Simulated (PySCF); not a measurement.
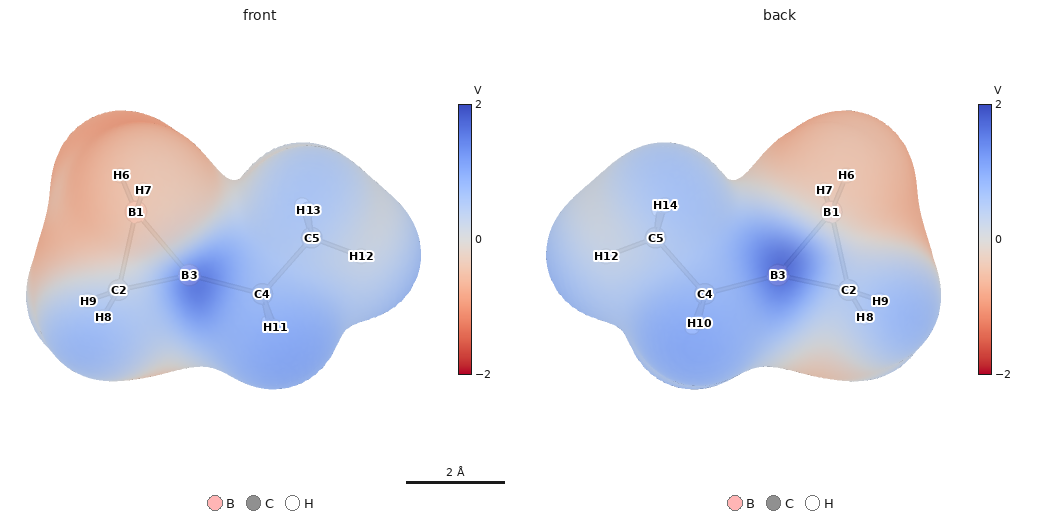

*C₃H₉B₂ (doublet). The electrostatic potential painted on the density surface at 0.002 e/bohr³, seen from the front and from behind; the colour scale runs from red (negative) to blue (positive).*

Geometry: GFN2-xTB.

Theory: PySCF 2.14.0, density-fitted response routines, UKS B3LYP, pcH-1 on B C H, non-relativistic, mean-field spin-orbit, GIAO.

```
atom    x (Å)    y (Å)    z (Å)
   B   1.6990   0.6907   0.4102
   C   1.7999  -0.2017  -0.9813
   B   0.4339  -0.2084  -0.3770
   C  -1.0953  -0.4900  -0.3910
   C  -1.9043   0.0195   0.8091
   H   2.1765   0.2437   1.3903
   H   1.5561   1.8612   0.3546
   H   1.9748   0.3298  -1.9090
   H   2.4423  -1.0682  -0.9100
   H  -1.2580  -1.5694  -0.4877
   H  -1.5131  -0.0492  -1.3038
   H  -2.9606  -0.2170   0.6918
   H  -1.8012   1.0971   0.9076
   H  -1.5507  -0.4385   1.7294
```

> Where is the surface potential most negative and most positive?

The most negative region (about −0.9 V, or −21 kcal/mol for a unit charge) lies over H6, the most positive (about +1.5 V, or +35 kcal/mol for a unit charge) over B3.

Timing: the PySCF run behind this (14 atoms in its input) took 29 s on one thread of Arm Neoverse V1, with a peak memory of 0.58 GiB. The host was shared with other jobs.
